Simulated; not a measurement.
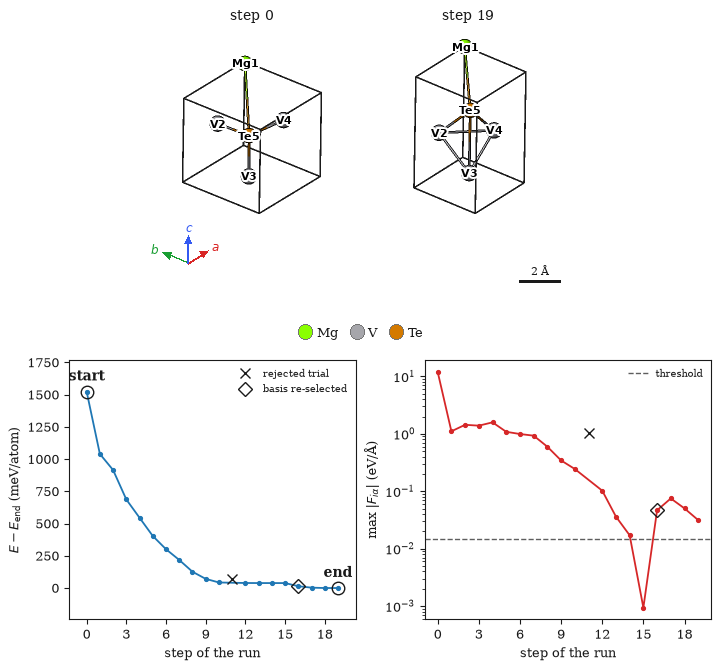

First and last geometry of a relaxation of a crystal of MgV₃Te (built on the cubic perovskite type) (coarse preliminary run), with the history of the run. Style: ball-and-stick. Shown: the cell of the calculation, reduced to other axes, from a free direction. Lengths and directions refer to the drawn axes.

Theory: DFT PBE, scalar-relativistic, plane waves, PAW. Set-up: plane-wave cutoff 420 eV; k-point mesh 6 × 6 × 6; occupations gaussian; smearing width 0.1 eV; no spin polarisation; cell and atoms relaxed; force threshold 0.015 eV/Å; at most 120 steps.

Question: Did the run converge, and what did it change?

Answer: The run was cut off at its time limit before the relaxation converged, so the last structure is only a point on the way. Te5 moves most relative to the cell: 1.13 Å along [0 −1 3]. By element the largest moves are Te 1.13 Å, V 0.94 Å, Mg 0.10 Å. The volume changes by −15.4 %, with a 4.783 → 3.855 Å (−19.4 %), b 4.804 → 3.855 Å (−19.7 %), c 4.853 → 6.346 Å (+30.8 %), α 91.0° → 90.0°, β 91.5° → 90.0°, γ 90.6° → 90.0°. Among the contacts that change: V3–Te5 2.263 → 3.589 Å, Mg1–Te5 4.417 → 3.407 Å, V2–V3 3.426 → 2.488 Å, V3–V4 3.368 → 2.488 Å. New bonds form, among them: V2–V3 (3.03 → 2.49 Å), V2–V3 (3.43 → 2.49 Å), V2–V4 (3.55 → 2.73 Å), V2–V4 (3.57 → 2.73 Å). Among the angles between lasting bonds that change: V2–Te5–V2 172.3° → 87.4°, Te5–V2–Te5 172.3° → 87.4°, V4–Te5–V4 162.8° → 87.4°. The space group (tolerance 0.01 Å) goes from P1 (No. 1) to P4mm (No. 99). Over 17 accepted moves (19 points after the start) the energy falls by 1524 meV per atom. The largest force component goes from 12 to 0.031 eV/Å. The pressure goes from 8.73 to −0.28 GPa. The line search rejected the trial step at point 11 of the run. At 1 point the geometry stayed and the basis and grid were re-selected for the new cell (energy shift of 24.4 meV per atom at most each time).

The PBE cell relaxation behind this (5 atoms in its input) was stopped at its time limit after 20 min of wall time on one thread of Arm Neoverse V1, with a peak memory of 0.63 GiB. Command: `dft run input.yaml --threads 1 --pin off --max-ram 2560MiB --backend cpu --events-out ev --progress --plain --runs-dir out`. The host was shared with other jobs. The program was a development build.
